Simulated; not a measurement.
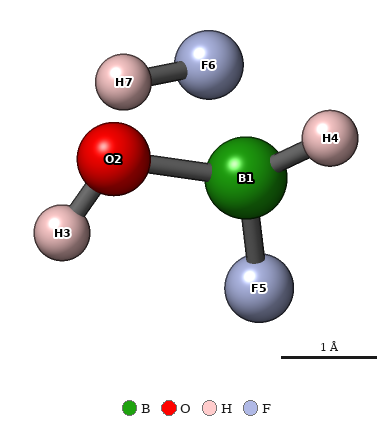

*The structure as given in the input (ball-and-stick view, seen at a tilt; atoms are numbered from 1 in the order of the input).*

Bond lengths as drawn: B–F 1.34 Å, B–H 1.19 Å, B–O 1.51 Å, F–H 1.12 Å and H–O 0.97 Å.

Molecular dynamics of BH₃OF₂ (part 1 of 4)

- system: BH₃OF₂
- method: RKS B3LYP-D4/6-31G*

It belongs to a series of runs on one base structure; here: dynamics from the highest image of the converged band. Figures and captions count atoms from 1; the log counts them from 0 in places.

Log
```
Engine: dft, aarch64-unknown-linux-gnu
Functional definition: B3LYP
  parameter a0 = 0.2
  parameter ax = 0.72
  parameter ac = 0.81
  exchange = (1 - a0 - ax)*slater_x + ax*b88_x + a0*exact_x
  correlation = (1 - ac)*vwn_rpa_c + ac*lyp_c
674 factors; integrals over basis functions are off by at most 7.2e-4 eV
mean field evaluation 1: about -8204.0976 eV, gradient 5.0e1 eV
mean field evaluation 2: about -8200.6326 eV, gradient 6.8e1 eV
mean field evaluation 4: about -8207.8640 eV, gradient 2.6e0 eV
mean field evaluation 8: about -8207.8846 eV, gradient 5.2e-2 eV
mean field -8207.88460406 eV, -301.6341956951 hartree, gradient 1.6e-5 eV, S^2 0.000000; 0 other end points of the search recorded, 0 dependent functions left out
the calculation of the forces begins
reference -8207.88475927 eV, -301.6342013992 hartree; 17, 17 occupied and 49, 49 virtual orbitals, 674 factors
md step     0: t =     0.00 fs  T =   100.0 K  F+E_penalty+E_count = -8208.00362759 eV  E_kin = 0.064630 eV  conserved = -8207.93899759 eV  (24 SCF iters)
these checks for a lower state are left out or cut short: starts, cluster_reference, orbital_swaps, neighbouring_geometries, increment
674 factors; integrals over basis functions are off by at most 7.2e-4 eV
mean field evaluation 16: about -8207.8724 eV, gradient 4.3e-1 eV
mean field -8207.88421082 eV, -301.6341812439 hartree, gradient 6.3e-6 eV, S^2 0.000000; 0 other end points of the search recorded, 0 dependent functions left out
the calculation of the forces begins
reference -8207.88436621 eV, -301.6341869542 hartree; 17, 17 occupied and 49, 49 virtual orbitals, 674 factors
md step     1: t =     0.50 fs  T =    99.4 K  F+E_penalty+E_count = -8208.00324228 eV  E_kin = 0.064249 eV  conserved = -8207.93899352 eV  (23 SCF iters)
[... from here on the SCF iterations and repeated set-up lines of each step are left out, up to the last step ...]
md step     2: t =     1.00 fs  T =    97.3 K  F+E_penalty+E_count = -8208.00183507 eV  E_kin = 0.062857 eV  conserved = -8207.93897817 eV  (22 SCF iters)
md step     3: t =     1.50 fs  T =    93.9 K  F+E_penalty+E_count = -8207.99965221 eV  E_kin = 0.060697 eV  conserved = -8207.93895540 eV  (22 SCF iters)
md step     4: t =     2.00 fs  T =    89.9 K  F+E_penalty+E_count = -8207.99705664 eV  E_kin = 0.058126 eV  conserved = -8207.93893059 eV  (22 SCF iters)
md step     5: t =     2.50 fs  T =    85.9 K  F+E_penalty+E_count = -8207.99444308 eV  E_kin = 0.055534 eV  conserved = -8207.93890902 eV  (22 SCF iters)
md step     6: t =     3.00 fs  T =    82.4 K  F+E_penalty+E_count = -8207.99215463 eV  E_kin = 0.053260 eV  conserved = -8207.93889445 eV  (22 SCF iters)
md step     7: t =     3.50 fs  T =    79.7 K  F+E_penalty+E_count = -8207.99042320 eV  E_kin = 0.051535 eV  conserved = -8207.93888834 eV  (22 SCF iters)
md step     8: t =     4.00 fs  T =    78.1 K  F+E_penalty+E_count = -8207.98934664 eV  E_kin = 0.050457 eV  conserved = -8207.93888978 eV  (22 SCF iters)
md step     9: t =     4.50 fs  T =    77.4 K  F+E_penalty+E_count = -8207.98890343 eV  E_kin = 0.050007 eV  conserved = -8207.93889615 eV  (22 SCF iters)
md step    10: t =     5.00 fs  T =    77.5 K  F+E_penalty+E_count = -8207.98899501 eV  E_kin = 0.050091 eV  conserved = -8207.93890413 eV  (22 SCF iters)
md step    11: t =     5.50 fs  T =    78.3 K  F+E_penalty+E_count = -8207.98949908 eV  E_kin = 0.050588 eV  conserved = -8207.93891083 eV  (23 SCF iters)
md step    12: t =     6.00 fs  T =    79.5 K  F+E_penalty+E_count = -8207.99031649 eV  E_kin = 0.051402 eV  conserved = -8207.93891451 eV  (23 SCF iters)
md step    13: t =     6.50 fs  T =    81.2 K  F+E_penalty+E_count = -8207.99139999 eV  E_kin = 0.052485 eV  conserved = -8207.93891476 eV  (23 SCF iters)
md step    14: t =     7.00 fs  T =    83.3 K  F+E_penalty+E_count = -8207.99276193 eV  E_kin = 0.053850 eV  conserved = -8207.93891203 eV  (25 SCF iters)
md step    15: t =     7.50 fs  T =    86.0 K  F+E_penalty+E_count = -8207.99446723 eV  E_kin = 0.055560 eV  conserved = -8207.93890729 eV  (25 SCF iters)
md step    16: t =     8.00 fs  T =    89.3 K  F+E_penalty+E_count = -8207.99661915 eV  E_kin = 0.057718 eV  conserved = -8207.93890119 eV  (25 SCF iters)
md step    17: t =     8.50 fs  T =    93.5 K  F+E_penalty+E_count = -8207.99934547 eV  E_kin = 0.060451 eV  conserved = -8207.93889452 eV  (26 SCF iters)
md step    18: t =     9.00 fs  T =    98.9 K  F+E_penalty+E_count = -8208.00278397 eV  E_kin = 0.063896 eV  conserved = -8207.93888842 eV  (26 SCF iters)
md step    19: t =     9.50 fs  T =   105.5 K  F+E_penalty+E_count = -8208.00706444 eV  E_kin = 0.068180 eV  conserved = -8207.93888410 eV  (26 SCF iters)
md step    20: t =    10.00 fs  T =   113.6 K  F+E_penalty+E_count = -8208.01228606 eV  E_kin = 0.073403 eV  conserved = -8207.93888319 eV  (25 SCF iters)
md step    21: t =    10.50 fs  T =   123.2 K  F+E_penalty+E_count = -8208.01849014 eV  E_kin = 0.079603 eV  conserved = -8207.93888731 eV  (26 SCF iters)
md step    22: t =    11.00 fs  T =   134.2 K  F+E_penalty+E_count = -8208.02563382 eV  E_kin = 0.086737 eV  conserved = -8207.93889729 eV  (26 SCF iters)
md step    23: t =    11.50 fs  T =   146.5 K  F+E_penalty+E_count = -8208.03357348 eV  E_kin = 0.094660 eV  conserved = -8207.93891329 eV  (26 SCF iters)
md step    24: t =    12.00 fs  T =   159.6 K  F+E_penalty+E_count = -8208.04206482 eV  E_kin = 0.103131 eV  conserved = -8207.93893372 eV  (26 SCF iters)
md step    25: t =    12.50 fs  T =   173.0 K  F+E_penalty+E_count = -8208.05078962 eV  E_kin = 0.111834 eV  conserved = -8207.93895525 eV  (26 SCF iters)
md step    26: t =    13.00 fs  T =   186.3 K  F+E_penalty+E_count = -8208.05941092 eV  E_kin = 0.120438 eV  conserved = -8207.93897322 eV  (26 SCF iters)
md step    27: t =    13.50 fs  T =   199.1 K  F+E_penalty+E_count = -8208.06764877 eV  E_kin = 0.128666 eV  conserved = -8207.93898278 eV  (26 SCF iters)
md step    28: t =    14.00 fs  T =   211.0 K  F+E_penalty+E_count = -8208.07535652 eV  E_kin = 0.136376 eV  conserved = -8207.93898076 eV  (26 SCF iters, 3 dispersion substeps)
md step    29: t =    14.50 fs  T =   222.2 K  F+E_penalty+E_count = -8208.08257001 eV  E_kin = 0.143603 eV  conserved = -8207.93896723 eV  (26 SCF iters, 3 dispersion substeps)
md step    30: t =    15.00 fs  T =   233.0 K  F+E_penalty+E_count = -8208.08950612 eV  E_kin = 0.150560 eV  conserved = -8207.93894585 eV  (26 SCF iters, 3 dispersion substeps)
md step    31: t =    15.50 fs  T =   243.8 K  F+E_penalty+E_count = -8208.09650433 eV  E_kin = 0.157581 eV  conserved = -8207.93892309 eV  (25 SCF iters, 3 dispersion substeps)
md step    32: t =    16.00 fs  T =   255.3 K  F+E_penalty+E_count = -8208.10392539 eV  E_kin = 0.165019 eV  conserved = -8207.93890625 eV  (25 SCF iters, 3 dispersion substeps)
md step    33: t =    16.50 fs  T =   267.9 K  F+E_penalty+E_count = -8208.11203797 eV  E_kin = 0.173137 eV  conserved = -8207.93890104 eV  (25 SCF iters, 3 dispersion substeps)
md step    34: t =    17.00 fs  T =   281.6 K  F+E_penalty+E_count = -8208.12092915 eV  E_kin = 0.182019 eV  conserved = -8207.93891011 eV  (25 SCF iters, 3 dispersion substeps)
md step    35: t =    17.50 fs  T =   296.4 K  F+E_penalty+E_count = -8208.13046482 eV  E_kin = 0.191533 eV  conserved = -8207.93893215 eV  (25 SCF iters, 3 dispersion substeps)
md step    36: t =    18.00 fs  T =   311.5 K  F+E_penalty+E_count = -8208.14031257 eV  E_kin = 0.201351 eV  conserved = -8207.93896205 eV  (25 SCF iters, 3 dispersion substeps)
md step    37: t =    18.50 fs  T =   326.5 K  F+E_penalty+E_count = -8208.15002509 eV  E_kin = 0.211034 eV  conserved = -8207.93899154 eV  (25 SCF iters, 3 dispersion substeps)
md step    38: t =    19.00 fs  T =   340.6 K  F+E_penalty+E_count = -8208.15917189 eV  E_kin = 0.220161 eV  conserved = -8207.93901084 eV  (25 SCF iters, 3 dispersion substeps)
md step    39: t =    19.50 fs  T =   353.5 K  F+E_penalty+E_count = -8208.16749342 eV  E_kin = 0.228483 eV  conserved = -8207.93901090 eV  (25 SCF iters, 3 dispersion substeps)
md step    40: t =    20.00 fs  T =   365.2 K  F+E_penalty+E_count = -8208.17503600 eV  E_kin = 0.236048 eV  conserved = -8207.93898766 eV  (25 SCF iters, 3 dispersion substeps)
md step    41: t =    20.50 fs  T =   376.4 K  F+E_penalty+E_count = -8208.18220525 eV  E_kin = 0.243259 eV  conserved = -8207.93894600 eV  (25 SCF iters, 3 dispersion substeps)
md step    42: t =    21.00 fs  T =   388.0 K  F+E_penalty+E_count = -8208.18967976 eV  E_kin = 0.250779 eV  conserved = -8207.93890094 eV  (25 SCF iters, 3 dispersion substeps)
md step    43: t =    21.50 fs  T =   401.2 K  F+E_penalty+E_count = -8208.19817341 eV  E_kin = 0.259300 eV  conserved = -8207.93887302 eV  (25 SCF iters, 3 dispersion substeps)
md step    44: t =    22.00 fs  T =   416.6 K  F+E_penalty+E_count = -8208.20812160 eV  E_kin = 0.269244 eV  conserved = -8207.93887793 eV  (26 SCF iters, 3 dispersion substeps)
md step    45: t =    22.50 fs  T =   434.1 K  F+E_penalty+E_count = -8208.21944516 eV  E_kin = 0.280528 eV  conserved = -8207.93891708 eV  (26 SCF iters, 3 dispersion substeps)
md step    46: t =    23.00 fs  T =   452.7 K  F+E_penalty+E_count = -8208.23153488 eV  E_kin = 0.292559 eV  conserved = -8207.93897538 eV  (26 SCF iters, 3 dispersion substeps)
md step    47: t =    23.50 fs  T =   471.1 K  F+E_penalty+E_count = -8208.24348692 eV  E_kin = 0.304458 eV  conserved = -8207.93902850 eV  (26 SCF iters, 3 dispersion substeps)
md step    48: t =    24.00 fs  T =   488.0 K  F+E_penalty+E_count = -8208.25447382 eV  E_kin = 0.315418 eV  conserved = -8207.93905618 eV  (26 SCF iters, 3 dispersion substeps)
md step    49: t =    24.50 fs  T =   502.9 K  F+E_penalty+E_count = -8208.26405918 eV  E_kin = 0.325008 eV  conserved = -8207.93905095 eV  (26 SCF iters, 3 dispersion substeps)
md step    50: t =    25.00 fs  T =   515.7 K  F+E_penalty+E_count = -8208.27231668 eV  E_kin = 0.333297 eV  conserved = -8207.93901973 eV  (26 SCF iters, 3 dispersion substeps)
md step    51: t =    25.50 fs  T =   527.2 K  F+E_penalty+E_count = -8208.27972777 eV  E_kin = 0.340749 eV  conserved = -8207.93897834 eV  (22 SCF iters, 3 dispersion substeps)
md step    52: t =    26.00 fs  T =   538.4 K  F+E_penalty+E_count = -8208.28693564 eV  E_kin = 0.347991 eV  conserved = -8207.93894437 eV  (22 SCF iters, 3 dispersion substeps)
md step    53: t =    26.50 fs  T =   550.1 K  F+E_penalty+E_count = -8208.29446989 eV  E_kin = 0.355539 eV  conserved = -8207.93893042 eV  (22 SCF iters, 3 dispersion substeps)
md step    54: t =    27.00 fs  T =   562.6 K  F+E_penalty+E_count = -8208.30254548 eV  E_kin = 0.363604 eV  conserved = -8207.93894108 eV  (22 SCF iters, 3 dispersion substeps)
md step    55: t =    27.50 fs  T =   575.6 K  F+E_penalty+E_count = -8208.31099615 eV  E_kin = 0.372026 eV  conserved = -8207.93897042 eV  (22 SCF iters, 3 dispersion substeps)
md step    56: t =    28.00 fs  T =   588.5 K  F+E_penalty+E_count = -8208.31936719 eV  E_kin = 0.380363 eV  conserved = -8207.93900453 eV  (22 SCF iters, 3 dispersion substeps)
md step    57: t =    28.50 fs  T =   600.5 K  F+E_penalty+E_count = -8208.32713574 eV  E_kin = 0.388110 eV  conserved = -8207.93902606 eV  (24 SCF iters, 3 dispersion substeps)
md step    58: t =    29.00 fs  T =   611.1 K  F+E_penalty+E_count = -8208.33397782 eV  E_kin = 0.394955 eV  conserved = -8207.93902284 eV  (22 SCF iters, 3 dispersion substeps)
md step    59: t =    29.50 fs  T =   620.4 K  F+E_penalty+E_count = -8208.33995079 eV  E_kin = 0.400955 eV  conserved = -8207.93899591 eV  (22 SCF iters, 3 dispersion substeps)
md step    60: t =    30.00 fs  T =   629.0 K  F+E_penalty+E_count = -8208.34547000 eV  E_kin = 0.406508 eV  conserved = -8207.93896163 eV  (22 SCF iters, 3 dispersion substeps)
md step    61: t =    30.50 fs  T =   637.6 K  F+E_penalty+E_count = -8208.35105476 eV  E_kin = 0.412112 eV  conserved = -8207.93894316 eV  (24 SCF iters, 3 dispersion substeps)
md step    62: t =    31.00 fs  T =   646.8 K  F+E_penalty+E_count = -8208.35697737 eV  E_kin = 0.418023 eV  conserved = -8207.93895474 eV  (22 SCF iters, 3 dispersion substeps)
md step    63: t =    31.50 fs  T =   656.1 K  F+E_penalty+E_count = -8208.36305132 eV  E_kin = 0.424061 eV  conserved = -8207.93899029 eV  (22 SCF iters, 3 dispersion substeps)
md step    64: t =    32.00 fs  T =   664.9 K  F+E_penalty+E_count = -8208.36872517 eV  E_kin = 0.429698 eV  conserved = -8207.93902676 eV  (22 SCF iters, 3 dispersion substeps)
md step    65: t =    32.50 fs  T =   672.1 K  F+E_penalty+E_count = -8208.37343264 eV  E_kin = 0.434393 eV  conserved = -8207.93903972 eV  (22 SCF iters, 3 dispersion substeps)
md step    66: t =    33.00 fs  T =   677.6 K  F+E_penalty+E_count = -8208.37696569 eV  E_kin = 0.437947 eV  conserved = -8207.93901888 eV  (22 SCF iters, 3 dispersion substeps)
md step    67: t =    33.50 fs  T =   681.8 K  F+E_penalty+E_count = -8208.37963411 eV  E_kin = 0.440661 eV  conserved = -8207.93897329 eV  (22 SCF iters, 3 dispersion substeps)
md step    68: t =    34.00 fs  T =   685.8 K  F+E_penalty+E_count = -8208.38213179 eV  E_kin = 0.443207 eV  conserved = -8207.93892478 eV  (22 SCF iters, 3 dispersion substeps)
md step    69: t =    34.50 fs  T =   690.6 K  F+E_penalty+E_count = -8208.38520558 eV  E_kin = 0.446310 eV  conserved = -8207.93889554 eV  (22 SCF iters, 3 dispersion substeps)
md step    70: t =    35.00 fs  T =   696.9 K  F+E_penalty+E_count = -8208.38930682 eV  E_kin = 0.450408 eV  conserved = -8207.93889906 eV  (22 SCF iters, 3 dispersion substeps)
md step    71: t =    35.50 fs  T =   704.7 K  F+E_penalty+E_count = -8208.39437688 eV  E_kin = 0.455442 eV  conserved = -8207.93893534 eV  (22 SCF iters, 3 dispersion substeps)
md step    72: t =    36.00 fs  T =   713.1 K  F+E_penalty+E_count = -8208.39984448 eV  E_kin = 0.460853 eV  conserved = -8207.93899123 eV  (22 SCF iters, 3 dispersion substeps)
md step    73: t =    36.50 fs  T =   720.7 K  F+E_penalty+E_count = -8208.40483241 eV  E_kin = 0.465788 eV  conserved = -8207.93904489 eV  (23 SCF iters, 3 dispersion substeps)
md step    74: t =    37.00 fs  T =   726.3 K  F+E_penalty+E_count = -8208.40850455 eV  E_kin = 0.469432 eV  conserved = -8207.93907245 eV  (23 SCF iters, 3 dispersion substeps)
md step    75: t =    37.50 fs  T =   729.3 K  F+E_penalty+E_count = -8208.41043409 eV  E_kin = 0.471375 eV  conserved = -8207.93905903 eV  (22 SCF iters, 3 dispersion substeps)
md step    76: t =    38.00 fs  T =   730.0 K  F+E_penalty+E_count = -8208.41083111 eV  E_kin = 0.471824 eV  conserved = -8207.93900728 eV  (22 SCF iters, 3 dispersion substeps)
md step    77: t =    38.50 fs  T =   729.6 K  F+E_penalty+E_count = -8208.41049221 eV  E_kin = 0.471552 eV  conserved = -8207.93894042 eV  (22 SCF iters, 3 dispersion substeps)
md step    78: t =    39.00 fs  T =   729.6 K  F+E_penalty+E_count = -8208.41044227 eV  E_kin = 0.471551 eV  conserved = -8207.93889151 eV  (22 SCF iters, 3 dispersion substeps)
md step    79: t =    39.50 fs  T =   731.2 K  F+E_penalty+E_count = -8208.41142846 eV  E_kin = 0.472544 eV  conserved = -8207.93888472 eV  (22 SCF iters, 3 dispersion substeps)
md step    80: t =    40.00 fs  T =   734.4 K  F+E_penalty+E_count = -8208.41355480 eV  E_kin = 0.474635 eV  conserved = -8207.93891967 eV  (22 SCF iters, 3 dispersion substeps)
md step    81: t =    40.50 fs  T =   738.5 K  F+E_penalty+E_count = -8208.41628717 eV  E_kin = 0.477315 eV  conserved = -8207.93897230 eV  (22 SCF iters, 3 dispersion substeps)
md step    82: t =    41.00 fs  T =   742.4 K  F+E_penalty+E_count = -8208.41881557 eV  E_kin = 0.479804 eV  conserved = -8207.93901195 eV  (22 SCF iters, 3 dispersion substeps)
md step    83: t =    41.50 fs  T =   745.0 K  F+E_penalty+E_count = -8208.42052450 eV  E_kin = 0.481505 eV  conserved = -8207.93901959 eV  (24 SCF iters, 3 dispersion substeps)
md step    84: t =    42.00 fs  T =   746.2 K  F+E_penalty+E_count = -8208.42128864 eV  E_kin = 0.482292 eV  conserved = -8207.93899642 eV  (22 SCF iters, 3 dispersion substeps)
md step    85: t =    42.50 fs  T =   746.6 K  F+E_penalty+E_count = -8208.42146188 eV  E_kin = 0.482503 eV  conserved = -8207.93895890 eV  (22 SCF iters, 3 dispersion substeps)
md step    86: t =    43.00 fs  T =   746.9 K  F+E_penalty+E_count = -8208.42162630 eV  E_kin = 0.482698 eV  conserved = -8207.93892781 eV  (22 SCF iters, 3 dispersion substeps)
md step    87: t =    43.50 fs  T =   747.9 K  F+E_penalty+E_count = -8208.42226916 eV  E_kin = 0.483351 eV  conserved = -8207.93891791 eV  (22 SCF iters, 3 dispersion substeps)
md step    88: t =    44.00 fs  T =   749.8 K  F+E_penalty+E_count = -8208.42354723 eV  E_kin = 0.484614 eV  conserved = -8207.93893287 eV  (22 SCF iters, 3 dispersion substeps)
md step    89: t =    44.50 fs  T =   752.4 K  F+E_penalty+E_count = -8208.42522565 eV  E_kin = 0.486261 eV  conserved = -8207.93896480 eV  (22 SCF iters, 3 dispersion substeps)
md step    90: t =    45.00 fs  T =   754.8 K  F+E_penalty+E_count = -8208.42680238 eV  E_kin = 0.487805 eV  conserved = -8207.93899739 eV  (22 SCF iters, 3 dispersion substeps)
md step    91: t =    45.50 fs  T =   756.2 K  F+E_penalty+E_count = -8208.42776587 eV  E_kin = 0.488753 eV  conserved = -8207.93901246 eV  (22 SCF iters, 3 dispersion substeps)
md step    92: t =    46.00 fs  T =   756.4 K  F+E_penalty+E_count = -8208.42788043 eV  E_kin = 0.488882 eV  conserved = -8207.93899838 eV  (21 SCF iters, 3 dispersion substeps)
md step    93: t =    46.50 fs  T =   755.7 K  F+E_penalty+E_count = -8208.42735977 eV  E_kin = 0.488401 eV  conserved = -8207.93895917 eV  (22 SCF iters, 3 dispersion substeps)
md step    94: t =    47.00 fs  T =   754.9 K  F+E_penalty+E_count = -8208.42679935 eV  E_kin = 0.487883 eV  conserved = -8207.93891594 eV  (22 SCF iters, 3 dispersion substeps)
md step    95: t =    47.50 fs  T =   755.0 K  F+E_penalty+E_count = -8208.42684840 eV  E_kin = 0.487951 eV  conserved = -8207.93889745 eV  (22 SCF iters, 3 dispersion substeps)
md step    96: t =    48.00 fs  T =   756.4 K  F+E_penalty+E_count = -8208.42777422 eV  E_kin = 0.488853 eV  conserved = -8207.93892151 eV  (23 SCF iters, 3 dispersion substeps)
md step    97: t =    48.50 fs  T =   758.5 K  F+E_penalty+E_count = -8208.42919677 eV  E_kin = 0.490216 eV  conserved = -8207.93898094 eV  (22 SCF iters, 3 dispersion substeps)
md step    98: t =    49.00 fs  T =   759.9 K  F+E_penalty+E_count = -8208.43020111 eV  E_kin = 0.491155 eV  conserved = -8207.93904602 eV  (23 SCF iters, 3 dispersion substeps)
md step    99: t =    49.50 fs  T =   759.3 K  F+E_penalty+E_count = -8208.42978824 eV  E_kin = 0.490705 eV  conserved = -8207.93908290 eV  (25 SCF iters, 3 dispersion substeps)
md step   100: t =    50.00 fs  T =   755.6 K  F+E_penalty+E_count = -8208.42739259 eV  E_kin = 0.488319 eV  conserved = -8207.93907330 eV  (26 SCF iters, 3 dispersion substeps)
md step   101: t =    50.50 fs  T =   749.1 K  F+E_penalty+E_count = -8208.42316653 eV  E_kin = 0.484144 eV  conserved = -8207.93902250 eV  (23 SCF iters, 3 dispersion substeps)
md step   102: t =    51.00 fs  T =   741.1 K  F+E_penalty+E_count = -8208.41790333 eV  E_kin = 0.478949 eV  conserved = -8207.93895396 eV  (22 SCF iters, 3 dispersion substeps)
md step   103: t =    51.50 fs  T =   733.1 K  F+E_penalty+E_count = -8208.41267797 eV  E_kin = 0.473782 eV  conserved = -8207.93889606 eV  (22 SCF iters, 3 dispersion substeps)
md step   104: t =    52.00 fs  T =   726.5 K  F+E_penalty+E_count = -8208.40840292 eV  E_kin = 0.469533 eV  conserved = -8207.93887018 eV  (22 SCF iters, 3 dispersion substeps)
md step   105: t =    52.50 fs  T =   722.0 K  F+E_penalty+E_count = -8208.40548941 eV  E_kin = 0.466606 eV  conserved = -8207.93888347 eV  (24 SCF iters, 3 dispersion substeps)
md step   106: t =    53.00 fs  T =   719.2 K  F+E_penalty+E_count = -8208.40373251 eV  E_kin = 0.464805 eV  conserved = -8207.93892721 eV  (22 SCF iters, 3 dispersion substeps)
md step   107: t =    53.50 fs  T =   717.1 K  F+E_penalty+E_count = -8208.40244853 eV  E_kin = 0.463468 eV  conserved = -8207.93898022 eV  (23 SCF iters, 3 dispersion substeps)
md step   108: t =    54.00 fs  T =   714.5 K  F+E_penalty+E_count = -8208.40081000 eV  E_kin = 0.461793 eV  conserved = -8207.93901661 eV  (23 SCF iters, 3 dispersion substeps)
```

The B3LYP-D4/6-31G* dynamics run behind this (7 atoms in its input) took 5.5 min on one thread of Arm Neoverse V1, with a peak memory of 0.11 GiB. The command was `dft run input.yaml --threads 1 --pin off --max-ram 2048MiB --backend cpu --events-out ev --progress --plain --runs-dir out`. The host was shared, and the program was a development build.
